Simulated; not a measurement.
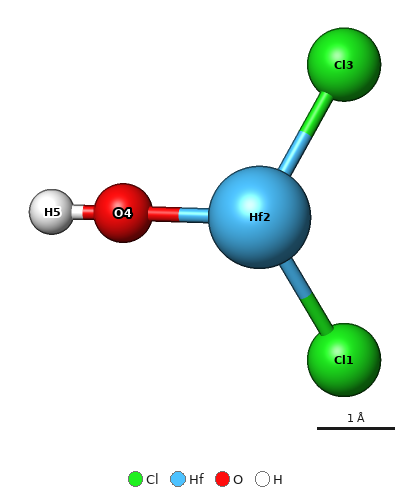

**Figure 1.** The structure as given in the input (ball-and-stick view, seen on its broad side; atoms are numbered from 1 in the order of the input). Sticks mark near contacts. Bond lengths as drawn: Cl–Hf 2.36 Å, Hf–O 1.90 Å and H–O 0.95 Å.

# Run report: HfHCl$_{2}$O, geometry relaxation

The run: geometry relaxation of HfHCl$_{2}$O, multiplicity 2. Method and program: r2SCAN/def2-SVP, UKS, core potentials def2-SVP.

Figures and captions count atoms from 1; the log counts them from 0 in places.

**The input**
```yaml
crystal:
  periodic: [false, false, false]
  atoms:
    - {symbol: Cl, position_ang: [-1.456370, -2.174970, 0.002810]}
    - {symbol: Hf, position_ang: [0.098690, -0.403750, -0.023700]}
    - {symbol: Cl, position_ang: [2.292700, -1.246870, -0.201240]}
    - {symbol: O, position_ang: [-0.257230, 0.704790, -1.520890]}
    - {symbol: H, position_ang: [-0.457210, 1.368980, -2.172410]}
basis:
  gaussian:
    orbitals: def2-SVP
magnetization:
  spin_polarized: true
  initial_magnetization: 1
hamiltonian:
  xc: r2scan
relax: {}
```

Hardware: 1 thread of Intel Xeon @ 2.50GHz (Skylake/Cascade Lake), 64 GiB of memory available, shared host.

Command:
```bash
dft run molecule.yaml --threads 1 --pin off --max-ram 3480MiB --events-out events.jsonl --progress --plain --runs-dir runs
```

**Log**
```
The last accepted step is kept in runs//last_step.txt (removed where the run ends without a failure and the disk answers)
Functional definition: r2SCAN
  name "r2SCAN"
  parameter k0 = 0.174
  parameter k1 = 0.065
  parameter a1 = 4.9479
  exchange = r2scan_x(k0 = k0, k1 = k1, a1 = a1)
  correlation = r2scan_c
905 factors; their error is unknown
mean field evaluation 1: about -28402.9418 eV, gradient 4.1e1 eV
mean field evaluation 2: about -28323.1488 eV, gradient 1.3e2 eV
mean field evaluation 4: about -28408.7195 eV, gradient 7.6e0 eV
mean field evaluation 8: about -28409.0602 eV, gradient 1.8e-1 eV
mean field evaluation 16: about -28408.9830 eV, gradient 2.3e-4 eV
mean field -28408.98302209 eV, -1044.0108697614 hartree, gradient 5.9e-5 eV, S^2 0.752357; 2 other end points of the search recorded, 0 dependent functions left out
the calculation of the forces begins
reference -28408.98306043 eV, -1044.0108711704 hartree; 28, 27 occupied and 59, 60 virtual orbitals, 905 factors
relax step   1: F+E_penalty+E_count = -28408.98302209 eV  Δ(F+E_penalty+E_count) = +0.000e0 eV  max|allowed force component| = 9.232e-1 eV/Å  Δτ_max = 0.0000 Å  (41 SCF iters, accepted)
these checks for a lower state are left out or cut short: starts, cluster_reference, orbital_swaps, neighbouring_geometries, increment
905 factors; their error is unknown
mean field -28409.20837519 eV, -1044.0191513351 hartree, gradient 1.2e-5 eV, S^2 0.752555; 0 other end points of the search recorded, 0 dependent functions left out
the calculation of the forces begins
reference -28409.20841212 eV, -1044.0191526922 hartree; 28, 27 occupied and 59, 60 virtual orbitals, 905 factors
relax step   2: F+E_penalty+E_count = -28409.20837519 eV  Δ(F+E_penalty+E_count) = -2.254e-1 eV  max|allowed force component| = 6.971e-1 eV/Å  Δτ_max = 0.1956 Å  (39 SCF iters, accepted)
these checks for a lower state are left out or cut short: starts, cluster_reference, orbital_swaps, neighbouring_geometries, increment
905 factors; their error is unknown
mean field evaluation 32: about -28409.3466 eV, gradient 1.6e0 eV
mean field -28409.33446185 eV, -1044.0237849346 hartree, gradient 1.9e-5 eV, S^2 0.752702; 0 other end points of the search recorded, 0 dependent functions left out
the calculation of the forces begins
reference -28409.33449727 eV, -1044.0237862360 hartree; 28, 27 occupied and 59, 60 virtual orbitals, 905 factors
relax step   3: F+E_penalty+E_count = -28409.33446185 eV  Δ(F+E_penalty+E_count) = -1.261e-1 eV  max|allowed force component| = 3.952e-1 eV/Å  Δτ_max = 0.1966 Å  (41 SCF iters, accepted)
these checks for a lower state are left out or cut short: starts, cluster_reference, orbital_swaps, neighbouring_geometries, increment
905 factors; their error is unknown
mean field -28409.36683556 eV, -1044.0249746462 hartree, gradient 1.8e-5 eV, S^2 0.752675; 0 other end points of the search recorded, 0 dependent functions left out
the calculation of the forces begins
reference -28409.36687025 eV, -1044.0249759212 hartree; 28, 27 occupied and 59, 60 virtual orbitals, 905 factors
relax step   4: F+E_penalty+E_count = -28409.36683556 eV  Δ(F+E_penalty+E_count) = -3.237e-2 eV  max|allowed force component| = 6.670e-1 eV/Å  Δτ_max = 0.1837 Å  (40 SCF iters, accepted)
these checks for a lower state are left out or cut short: starts, cluster_reference, orbital_swaps, neighbouring_geometries, increment
905 factors; their error is unknown
mean field -28409.37465169 eV, -1044.0252618839 hartree, gradient 1.6e-5 eV, S^2 0.752732; 0 other end points of the search recorded, 0 dependent functions left out
the calculation of the forces begins
reference -28409.37468634 eV, -1044.0252631573 hartree; 28, 27 occupied and 59, 60 virtual orbitals, 905 factors
relax step   5: F+E_penalty+E_count = -28409.37465169 eV  Δ(F+E_penalty+E_count) = -7.816e-3 eV  max|allowed force component| = 7.089e-2 eV/Å  Δτ_max = 0.0153 Å  (35 SCF iters, accepted)
these checks for a lower state are left out or cut short: starts, cluster_reference, orbital_swaps, neighbouring_geometries, increment
905 factors; their error is unknown
mean field -28409.37516684 eV, -1044.0252808151 hartree, gradient 1.6e-5 eV, S^2 0.752732; 0 other end points of the search recorded, 0 dependent functions left out
the calculation of the forces begins
reference -28409.37520147 eV, -1044.0252820880 hartree; 28, 27 occupied and 59, 60 virtual orbitals, 905 factors
relax step   6: F+E_penalty+E_count = -28409.37516684 eV  Δ(F+E_penalty+E_count) = -5.151e-4 eV  max|allowed force component| = 1.754e-2 eV/Å  Δτ_max = 0.0131 Å  (37 SCF iters, accepted)
these checks for a lower state are left out or cut short: starts, cluster_reference, orbital_swaps, neighbouring_geometries, increment
905 factors; their error is unknown
mean field evaluation 64: about -28409.3752 eV, gradient 8.8e-5 eV
mean field -28409.37523493 eV, -1044.0252833175 hartree, gradient 1.3e-5 eV, S^2 0.752732; 0 other end points of the search recorded, 0 dependent functions left out
the calculation of the forces begins
reference -28409.37526955 eV, -1044.0252845899 hartree; 28, 27 occupied and 59, 60 virtual orbitals, 905 factors
relax step   7: F+E_penalty+E_count = -28409.37523493 eV  Δ(F+E_penalty+E_count) = -6.809e-5 eV  max|allowed force component| = 5.671e-3 eV/Å  Δτ_max = 0.0056 Å  (38 SCF iters, accepted)
```

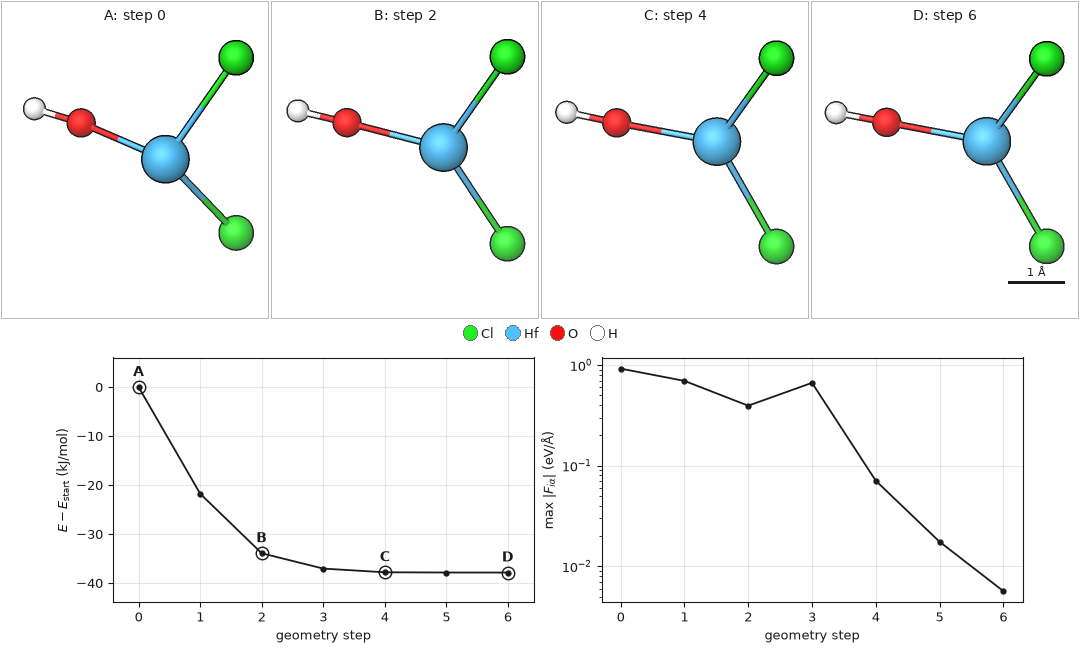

**Figure 2.** Frames of the relaxation (ball-and-stick view, seen at an oblique angle) above the curves, on which the letters mark them (the first geometry is step 0 here and step 1 in the log).

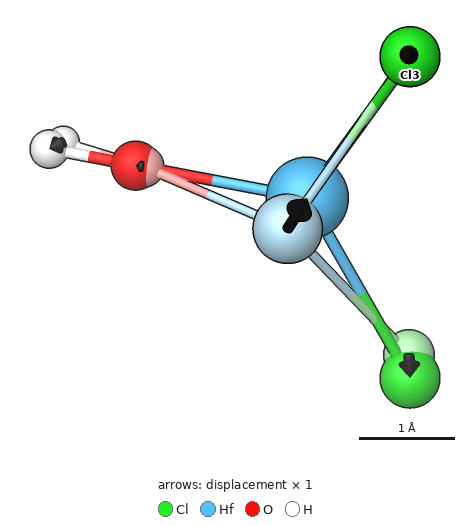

**Figure 3.** Start (faint) and end (solid) with the displacements as black arrows, at true length (ball-and-stick view, seen at an oblique angle). The two geometries are laid on each other by the best rigid fit. Hf2 moves most after the best rigid fit: 0.59 Å. By element the largest moves are Hf 0.59 Å, Cl 0.26 Å, H 0.19 Å, O 0.08 Å. Distances before and after: O4–H5 0.952 → 0.959 Å, Hf2–O4 1.897 → 1.902 Å, Cl1–Hf2 2.357 → 2.362 Å. Among the angles that change: Cl1–Hf2–Cl3 110.3° → 122.5°, Cl1–Hf2–O4 108.9° → 118.8°, Hf2–O4–H5 171.0° → 179.8°. Over 6 geometry steps the energy falls by 37.8 kJ/mol. The largest force component goes from 0.92 to 0.0057 eV/Å. (Atoms are counted from 1 in the order of the input.)

```
905 factors; their error is unknown
mean field -28409.37523493 eV, -1044.0252833175 hartree, gradient 1.4e-5 eV, S^2 0.752732; 1 other end points of the search recorded, 0 dependent functions left out
the calculation of the forces begins
reference -28409.37526955 eV, -1044.0252845899 hartree; 28, 27 occupied and 59, 60 virtual orbitals, 905 factors
Total energy: -28409.37526955 eV, -1044.0252845899 hartree
Atom 0 at    -1.589398    -2.156663     0.230333 Å, force     0.001902     0.001377    -0.000719 eV/Å
Atom 1 at     0.157589    -0.747568    -0.504987 Å, force     0.000253    -0.000781     0.000974 eV/Å
Atom 2 at     2.424417    -1.162992     0.011858 Å, force    -0.002391     0.000316    -0.000486 eV/Å
Atom 3 at    -0.276625     0.774587    -1.559322 Å, force    -0.001431     0.004758    -0.004466 eV/Å
Atom 4 at    -0.495403     1.540816    -2.093312 Å, force     0.001666    -0.005671     0.004696 eV/Å
Dipole moment:    -0.146680     0.514384    -0.355086 e Å
```

**Trajectory as extended XYZ (Å, eV, eV/Å), 7 frames, from step=1 to step=7**
```
5
Properties=species:S:1:pos:R:3:forces:R:3 step=1 energy=-28408.98302
Cl   -1.4564   -2.1750    0.0028   -0.0890   0.1666   0.2973
Hf    0.0987   -0.4037   -0.0237    0.1205  -0.6908  -0.9232
Cl    2.2927   -1.2469   -0.2012    0.0315   0.1962   0.2907
O    -0.2572    0.7048   -1.5209    0.0118   0.1128   0.7287
H    -0.4572    1.3690   -2.1724   -0.0747   0.2152  -0.3936
5
Properties=species:S:1:pos:R:3:forces:R:3 step=2 energy=-28409.20837
Cl   -1.5342   -2.1892    0.0877   -0.0169   0.1252   0.1779
Hf    0.1206   -0.5257   -0.1751    0.0480  -0.3469  -0.6971
Cl    2.3765   -1.2211   -0.1251   -0.0253   0.1232   0.1783
O    -0.2670    0.7393   -1.5440   -0.0168   0.1635   0.4363
H    -0.4753    1.4449   -2.1590    0.0109  -0.0649  -0.0954
5
Properties=species:S:1:pos:R:3:forces:R:3 step=3 energy=-28409.33446
Cl   -1.5802   -2.1863    0.1631    0.0577   0.1063   0.0670
Hf    0.1400   -0.6390   -0.3345    0.0043  -0.1048  -0.3952
Cl    2.4232   -1.1953   -0.0548   -0.0931   0.0689   0.0752
O    -0.2753    0.7716   -1.5492    0.0216  -0.0239   0.2895
H    -0.4872    1.4971   -2.1400    0.0096  -0.0465  -0.0364
5
Properties=species:S:1:pos:R:3:forces:R:3 step=4 energy=-28409.36684
Cl   -1.5921   -2.1528    0.2168   -0.0378  -0.0168   0.0130
Hf    0.1543   -0.7315   -0.4926    0.1577  -0.5547   0.3749
Cl    2.4236   -1.1586   -0.0017    0.0423   0.0031   0.0087
O    -0.2744    0.7704   -1.5381   -0.1917   0.6670  -0.4879
H    -0.4908    1.5207   -2.0998    0.0294  -0.0986   0.0913
5
Properties=species:S:1:pos:R:3:forces:R:3 step=5 energy=-28409.37465
Cl   -1.5985   -2.1558    0.2232    0.0334   0.0178  -0.0083
Hf    0.1576   -0.7457   -0.4970    0.0161  -0.0541   0.0485
Cl    2.4313   -1.1582    0.0038   -0.0385   0.0000  -0.0043
O    -0.2769    0.7791   -1.5432   -0.0173   0.0541  -0.0709
H    -0.4929    1.5287   -2.1023    0.0064  -0.0179   0.0350
5
Properties=species:S:1:pos:R:3:forces:R:3 step=6 energy=-28409.37517
Cl   -1.5937   -2.1557    0.2269    0.0107   0.0041   0.0002
Hf    0.1576   -0.7466   -0.5003    0.0033  -0.0122   0.0047
Cl    2.4274   -1.1602    0.0080   -0.0113  -0.0014   0.0014
O    -0.2763    0.7743   -1.5554    0.0021  -0.0081   0.0027
H    -0.4944    1.5364   -2.0946   -0.0048   0.0175  -0.0090
5
Properties=species:S:1:pos:R:3:forces:R:3 step=7 energy=-28409.37523
Cl   -1.5894   -2.1567    0.2303    0.0019   0.0014  -0.0007
Hf    0.1576   -0.7476   -0.5050    0.0003  -0.0008   0.0010
Cl    2.4244   -1.1630    0.0119   -0.0024   0.0003  -0.0005
O    -0.2766    0.7746   -1.5593   -0.0014   0.0048  -0.0045
H    -0.4954    1.5408   -2.0933    0.0017  -0.0057   0.0047
```

**Results in brief**

| quantity | value |
| --- | --- |
| outcome | converged |
| total energy | −1044.025285 hartree |
| basis functions | 87 |
| largest force | 0.008 eV/Å |
| ⟨S²⟩ | 0.753 |
| SCF solution under orbital rotations | stable |
| dipole moment | 3.08 D |
| wall time | 99 s |
| peak memory | 0.25 GiB |
